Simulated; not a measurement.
**GaH3Cl2: nudged elastic band**

System: GaH3Cl2.
Method: RKS PBE-D4/def2-SVP.

It belongs to a series of runs on one base structure; here: band between the two ends.

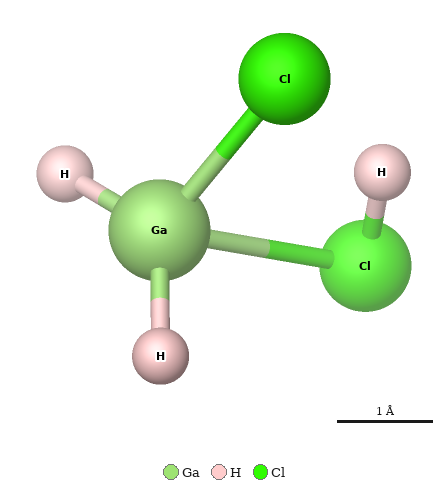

The starting structure (ball-and-stick view, seen at a tilt). Sticks mark near contacts.

**The input**
```yaml
crystal:
  periodic: [false, false, false]
  atoms:
    - { symbol: Ga, position_ang: [-0.208251, 0.153807, 0.214895] }
    - { symbol: H, position_ang: [-0.307274, 1.134303, 1.43169] }
    - { symbol: Cl, position_ang: [1.936387, -0.33303, -0.310817] }
    - { symbol: H, position_ang: [-1.196511, -0.228129, -0.938127] }
    - { symbol: Cl, position_ang: [-0.02092, -2.185411, 1.498215] }
    - { symbol: H, position_ang: [1.129469, -1.853638, 0.878144] }
basis:
  gaussian: { orbitals: def2-SVP }
hamiltonian:
  xc: pbe
  dispersion: d4
neb:
  order_check: false
  images: 5
  f_tol: 0.05
  max_iterations: 60
  final_atoms:
    - { symbol: Ga, position_ang: [0.10136646, -0.88550166, -0.30033773] }
    - { symbol: H, position_ang: [0.25764387, 0.68647875, 1.81042989] }
    - { symbol: Cl, position_ang: [2.06759432, -0.24464448, -0.91258134] }
    - { symbol: H, position_ang: [-1.18941011, -0.11701524, -0.71668196] }
    - { symbol: Cl, position_ang: [0.03428244, -2.75534017, 0.77823901] }
    - { symbol: H, position_ang: [0.06142302, 0.00392479, 2.11493212] }
  initial_path:
    images:
      - { positions_ang: [[-0.208251, 0.153807, 0.214895], [-0.307274, 1.134303, 1.43169], [1.936387, -0.33303, -0.310817], [-1.196511, -0.228129, -0.938127], [-0.02092, -2.185411, 1.498215], [1.129469, -1.853638, 0.878144]] }
      - { positions_ang: [[-0.11041192, 0.08003525, 0.1104877], [-0.23295938, 0.83528862, 1.55103619], [1.99443444, -0.34449526, -0.54285896], [-1.19619193, -0.18758904, -0.96053931], [0.10685537, -2.22027034, 1.36539962], [0.77117342, -1.47506723, 1.25047476]] }
      - { positions_ang: [[-0.01257284, 0.0062635, 0.0060804], [-0.15864476, 0.53627425, 1.67038238], [2.05248187, -0.35596052, -0.77490092], [-1.19587285, -0.14704908, -0.98295162], [0.23463075, -2.25512968, 1.23258423], [0.41287783, -1.09649646, 1.62280552]] }
      - { positions_ang: [[0.08526624, -0.06750825, -0.09832689], [-0.08433015, 0.23725987, 1.78972858], [2.11052931, -0.36742578, -1.00694289], [-1.19555378, -0.10650912, -1.00536392], [0.36240612, -2.28998903, 1.09976885], [0.05458225, -0.71792568, 1.99513628]] }
      - { positions_ang: [[0.09063298, -0.34017272, -0.16566384], [0.02966119, 0.3869995, 1.79662901], [2.09621765, -0.32649868, -0.97548904], [-1.19350589, -0.11001116, -0.9091366], [0.25303156, -2.44510607, 0.99259223], [0.0568625, -0.47730886, 2.03506823]] }
      - { positions_ang: [[0.09599972, -0.61283719, -0.23300079], [0.14365253, 0.53673913, 1.80352945], [2.08190598, -0.28557158, -0.94403519], [-1.191458, -0.1135132, -0.81290928], [0.143657, -2.60022312, 0.88541562], [0.05914276, -0.23669203, 2.07500018]] }
      - { positions_ang: [[0.10136646, -0.88550166, -0.30033773], [0.25764387, 0.68647875, 1.81042989], [2.06759432, -0.24464448, -0.91258134], [-1.18941011, -0.11701524, -0.71668196], [0.03428244, -2.75534017, 0.77823901], [0.06142302, 0.00392479, 2.11493212]] }
```

Run as:
```bash
dft run input.yaml --threads 1 --pin off --max-ram 2048MiB --backend cpu --events-out ev --progress --plain --runs-dir out
```

**What the program printed**
```
Engine: dft, aarch64-unknown-linux-gnu
Functional definition: PBE
  parameter kappa = 0.804
  parameter beta = 0.06672455060314922
  exchange = pbe_x(kappa = kappa, mu = beta*pi^2/3)
  correlation = pbe_c(beta = beta)
919 factors; their error is unknown
mean field evaluation 1: about -77439.1161 eV, gradient 3.2e1 eV
mean field evaluation 2: about -77438.0893 eV, gradient 4.5e1 eV
mean field evaluation 4: about -77440.6228 eV, gradient 1.2e0 eV
mean field evaluation 8: about -77440.5810 eV, gradient 2.4e-2 eV
mean field -77440.58099106 eV, -2845.8888603105 hartree, gradient 5.5e-5 eV, S^2 0.000000; 0 other end points of the search recorded, 0 dependent functions left out
the calculation of the forces begins
reference -77440.58102645 eV, -2845.8888616108 hartree; 34, 34 occupied and 49, 49 virtual orbitals, 919 factors
919 factors; their error is unknown
mean field evaluation 16: about -77437.1118 eV, gradient 5.3e1 eV
mean field -77441.23078804 eV, -2845.9127399088 hartree, gradient 5.2e-6 eV, S^2 0.000000; 0 other end points of the search recorded, 0 dependent functions left out
[... from here on the field's lines of each further geometry are left out, up to the last ...]
NEB iter   1: max|band force component| = 1.631e1 eV/Å  barrier→ = 2.9158 eV  barrier← = 3.5571 eV  Δτ_max = 0.2000 Å  (166 SCF iters)
NEB iter   2: max|band force component| = 4.972e0 eV/Å  barrier→ = 0.6499 eV  barrier← = 1.2911 eV  Δτ_max = 0.2000 Å  (146 SCF iters)
NEB iter   3: max|band force component| = 2.508e0 eV/Å  barrier→ = 0.5383 eV  barrier← = 1.1795 eV  Δτ_max = 0.2000 Å  (137 SCF iters)
NEB iter   4: max|band force component| = 3.066e0 eV/Å  barrier→ = 0.7811 eV  barrier← = 1.4223 eV  Δτ_max = 0.0991 Å  (139 SCF iters)
NEB iter   5: max|band force component| = 4.318e-1 eV/Å  barrier→ = 0.3256 eV  barrier← = 0.9669 eV  CI = image 3  Δτ_max = 0.1994 Å  (130 SCF iters)
NEB iter   6: max|band force component| = 4.542e-1 eV/Å  barrier→ = 0.3687 eV  barrier← = 1.0099 eV  CI = image 3  Δτ_max = 0.1006 Å  (133 SCF iters)
NEB iter   7: max|band force component| = 2.814e-1 eV/Å  barrier→ = 0.4073 eV  barrier← = 1.0486 eV  CI = image 3  Δτ_max = 0.0504 Å  (125 SCF iters)
NEB iter   8: max|band force component| = 2.622e-1 eV/Å  barrier→ = 0.4168 eV  barrier← = 1.0581 eV  CI = image 3  Δτ_max = 0.0993 Å  (126 SCF iters)
NEB iter   9: max|band force component| = 2.125e-1 eV/Å  barrier→ = 0.4310 eV  barrier← = 1.0723 eV  CI = image 3  Δτ_max = 0.0993 Å  (124 SCF iters)
NEB iter  10: max|band force component| = 9.654e-2 eV/Å  barrier→ = 0.4248 eV  barrier← = 1.0660 eV  CI = image 3  Δτ_max = 0.1297 Å  (127 SCF iters)
NEB iter  11: max|band force component| = 9.954e-2 eV/Å  barrier→ = 0.4238 eV  barrier← = 1.0651 eV  CI = image 3  Δτ_max = 0.0168 Å  (121 SCF iters)
the calculation of the forces begins
reference -77441.16214402 eV, -2845.9102172877 hartree; 34, 34 occupied and 49, 49 virtual orbitals, 919 factors
919 factors; their error is unknown
mean field -77440.16143370 eV, -2845.8734418619 hartree, gradient 2.7e-5 eV, S^2 0.000000; 1 other end points of the search recorded, 0 dependent functions left out
the calculation of the forces begins
reference -77440.16146941 eV, -2845.8734431741 hartree; 34, 34 occupied and 49, 49 virtual orbitals, 919 factors
NEB iter  12: max|band force component| = 4.986e-2 eV/Å  barrier→ = 0.4236 eV  barrier← = 1.0649 eV  CI = image 3  Δτ_max = 0.0000 Å  (238 SCF iters)
```

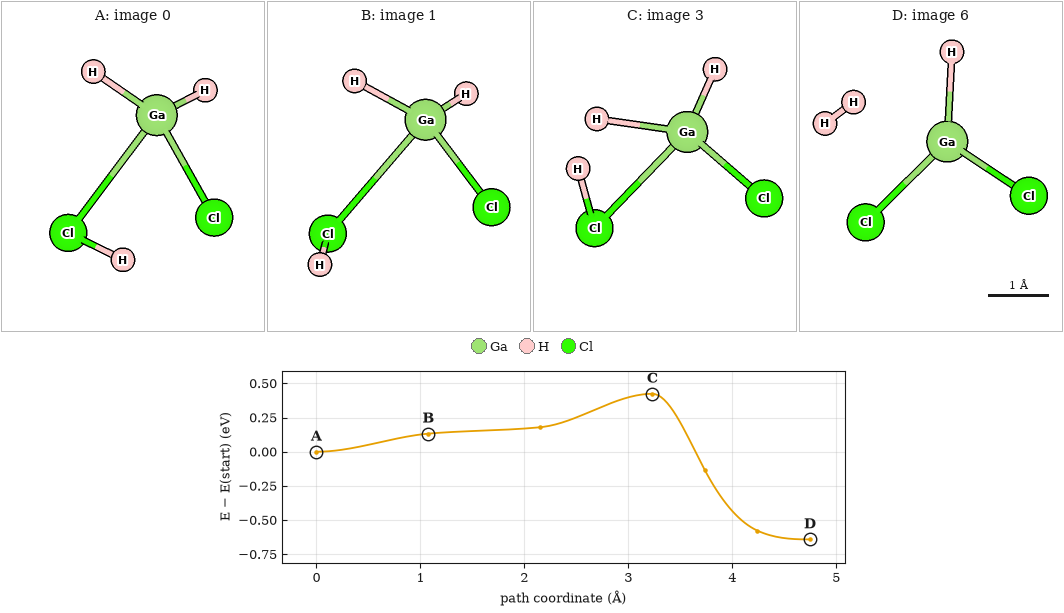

Images of the last band (counted from 0; ball-and-stick, seen at a tilt) above the energy along the path; the line is a cubic interpolation that uses the forces. The highest image is number 3, 0.424 eV above the start and 1.065 eV above the end (the climbing image); the end lies 0.641 eV below the start. The path is 4.75 Å long. The band converged in 12 iterations.

```
Total energy: -77440.30324188 eV, -2845.8786532163 hartree
Atom 0 at     0.121718    -0.238900    -0.075818 Å, force    -0.017664    -0.008508     0.011761 eV/Å
Atom 1 at     0.111300     0.273472     1.546263 Å, force    -0.001888     0.000368    -0.004634 eV/Å
Atom 2 at     2.101230    -0.014933    -0.904261 Å, force     0.006639     0.001081    -0.002498 eV/Å
Atom 3 at    -1.209946    -0.154461    -0.878693 Å, force     0.008941    -0.001444     0.001646 eV/Å
Atom 4 at     0.101177    -2.317848     1.327307 Å, force    -0.003491     0.005859    -0.008800 eV/Å
Atom 5 at     0.107421    -0.859428     1.759201 Å, force     0.007464     0.002644     0.002525 eV/Å
Dipole moment:    -0.293104     0.141166     0.135429 e Å
this run last wrote the band of iteration 12 to [file]
```

**The last band as extended XYZ (Å, eV, eV/Å)**
```
6
Properties=species:S:1:pos:R:3:forces:R:3 image=0 energy=-77440.72685
Ga   -0.2083    0.1538    0.2149   -0.0032   0.0039  -0.0016
H    -0.3073    1.1343    1.4317    0.0001  -0.0018  -0.0040
Cl    1.9364   -0.3330   -0.3108    0.0026   0.0023   0.0002
H    -1.1965   -0.2281   -0.9381    0.0024  -0.0003   0.0052
Cl   -0.0209   -2.1854    1.4982    0.0013  -0.0013   0.0005
H     1.1295   -1.8536    0.8781   -0.0032  -0.0029  -0.0003
6
Properties=species:S:1:pos:R:3:forces:R:3 image=1 energy=-77440.59452
Ga   -0.1196    0.1879    0.0323   -0.0418   0.0105   0.0073
H    -0.1981    0.9681    1.3946   -0.0123   0.0226  -0.0095
Cl    1.9320   -0.0324   -0.7137    0.0214  -0.0181   0.0214
H    -1.2519   -0.1734   -0.9925    0.0089  -0.0035  -0.0015
Cl   -0.1067   -2.2805    1.3018   -0.0295   0.0098   0.0107
H     1.0772   -1.9817    1.7515    0.0533  -0.0213  -0.0284
6
Properties=species:S:1:pos:R:3:forces:R:3 image=2 energy=-77440.54750
Ga    0.0370    0.0854   -0.0715   -0.0290   0.0294   0.0361
H     0.0414    0.7141    1.3796   -0.0062   0.0304  -0.0487
Cl    2.0043    0.0429   -1.0146    0.0132  -0.0027  -0.0149
H    -1.1869   -0.2097   -1.0078    0.0151  -0.0048  -0.0035
Cl    0.1023   -2.3705    1.2412    0.0057   0.0427   0.0412
H     0.3348   -1.5744    2.2470    0.0011  -0.0951  -0.0101
6
Properties=species:S:1:pos:R:3:forces:R:3 image=3 energy=-77440.30321
Ga    0.1217   -0.2389   -0.0758   -0.0177  -0.0085   0.0118
H     0.1113    0.2735    1.5463   -0.0019   0.0004  -0.0046
Cl    2.1012   -0.0149   -0.9043    0.0066   0.0011  -0.0025
H    -1.2099   -0.1545   -0.8787    0.0089  -0.0014   0.0016
Cl    0.1012   -2.3178    1.3273   -0.0035   0.0059  -0.0088
H     0.1074   -0.8594    1.7592    0.0075   0.0026   0.0025
6
Properties=species:S:1:pos:R:3:forces:R:3 image=4 energy=-77440.86241
Ga    0.1246   -0.5330   -0.1338   -0.0101  -0.8720  -0.1663
H     0.1426    0.3016    1.6500   -0.0077   0.0362   0.3388
Cl    2.0923   -0.0711   -0.8909   -0.0422   0.0539   0.1010
H    -1.1999   -0.0879   -0.8272    0.0267   0.1171   0.1389
Cl    0.0584   -2.4034    1.1664    0.0128  -0.3001  -0.5529
H     0.1149   -0.5183    1.8094    0.0205   0.9649   0.1404
6
Properties=species:S:1:pos:R:3:forces:R:3 image=5 energy=-77441.30395
Ga    0.1106   -0.7540   -0.2256   -0.0055  -0.1504  -0.0664
H     0.1695    0.4898    1.7410    0.0053   0.1193   0.0723
Cl    2.0731   -0.1376   -0.8824   -0.0123  -0.0131   0.0214
H    -1.1855   -0.0733   -0.7643    0.0119   0.0026   0.0399
Cl    0.0451   -2.5748    0.9692    0.0083  -0.1302  -0.1559
H     0.1200   -0.2622    1.9361   -0.0077   0.1718   0.0887
6
Properties=species:S:1:pos:R:3:forces:R:3 image=6 energy=-77441.36812
Ga    0.1014   -0.8855   -0.3003   -0.0080   0.0090  -0.0027
H     0.2576    0.6865    1.8104   -0.0050  -0.0272   0.0120
Cl    2.0676   -0.2446   -0.9126   -0.0005   0.0004   0.0004
H    -1.1894   -0.1170   -0.7167    0.0074  -0.0067   0.0007
Cl    0.0343   -2.7553    0.7782   -0.0005  -0.0026   0.0011
H     0.0614    0.0039    2.1149    0.0066   0.0271  -0.0114
```

**Summary**

- outcome: converged
- highest image above the start: 0.424 eV
- highest image above the end: 1.065 eV
- hardware: 1 thread of Arm Neoverse V1, 24 GiB of memory available, shared host
- wall time: 2.4 min
- peak memory: 0.12 GiB

Whether the highest image is a saddle point, and of what order, was not checked.
